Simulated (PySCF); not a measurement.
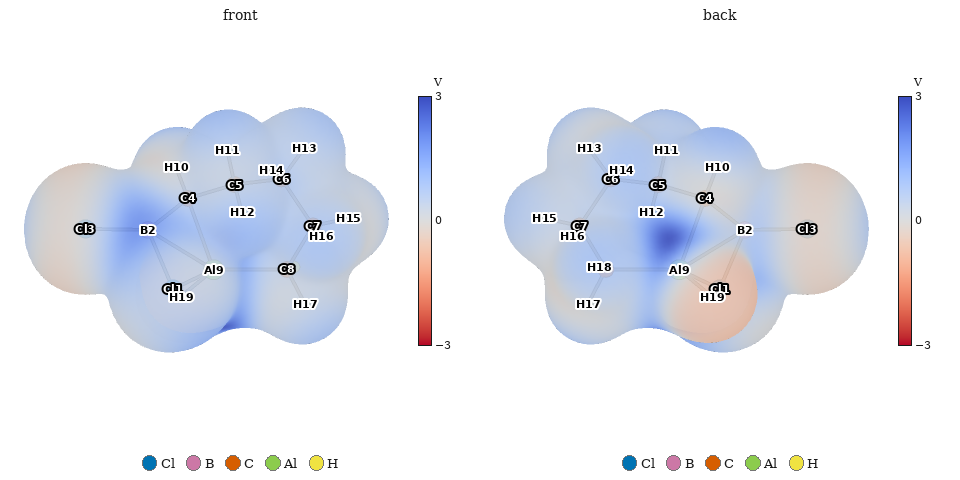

The picture shows: C₅H₁₀AlBCl₂. The molecular electrostatic potential painted on the density surface at 0.004 e/bohr³, seen from the front and from behind; red is negative and blue positive.

Geometry: GFN2-xTB.

Theory: PBE0/pcSseg-1, SCF density, gas phase, non-relativistic (PySCF).

The calculation's input:

```
{"job": {"kind": "nmr", "xc": "PBE0", "basis": "pcSseg-1"}, "charge": 0, "multiplicity": 1}
Cl     1.717570     0.501739     2.223298
B      2.532558    -0.029326     0.661428
Cl     4.199105     0.337289     0.548419
C      1.522976    -0.290174    -0.414968
C      0.362267    -1.284443    -0.205251
C     -0.934174    -0.914676    -0.946277
C     -1.922267    -0.178139    -0.040405
C     -1.399684     1.205954     0.385028
Al     0.570912     1.423802     0.502275
H      1.908023    -0.396298    -1.428650
H      0.703169    -2.265263    -0.547097
H      0.136122    -1.381718     0.862258
H     -1.413602    -1.823877    -1.316547
H     -0.696005    -0.285347    -1.807987
H     -2.878667    -0.076631    -0.562941
H     -2.102405    -0.790542     0.846150
H     -1.969028     1.549322     1.258065
H     -1.652070     1.930982    -0.405437
H      1.305398     2.776596     0.381178
```

Command:

```sh
OMP_NUM_THREADS=1 python probes_run.py task.json out
```

Which sites attract a positive test charge, and which a negative one?

A positive charge is drawn to the negative regions and a negative charge to the positive ones. The most negative region (about −0.7 V, or −16 kcal/mol for a unit charge) lies over H19, the most positive (about +2.6 V, or +60 kcal/mol for a unit charge) over Al9. Cl3 shows a σ-hole: about +0.6 V, or +14 kcal/mol for a unit charge at the tip opposite its bond, against about −0.2 V on its flanks.

Timing: the PBE0/pcSseg-1 NMR shielding run behind this (19 atoms in its input) took 1.9 min (wall time) on one thread of Arm Neoverse N1, with a peak memory of 0.99 GiB. The host was shared, so the time is rough.
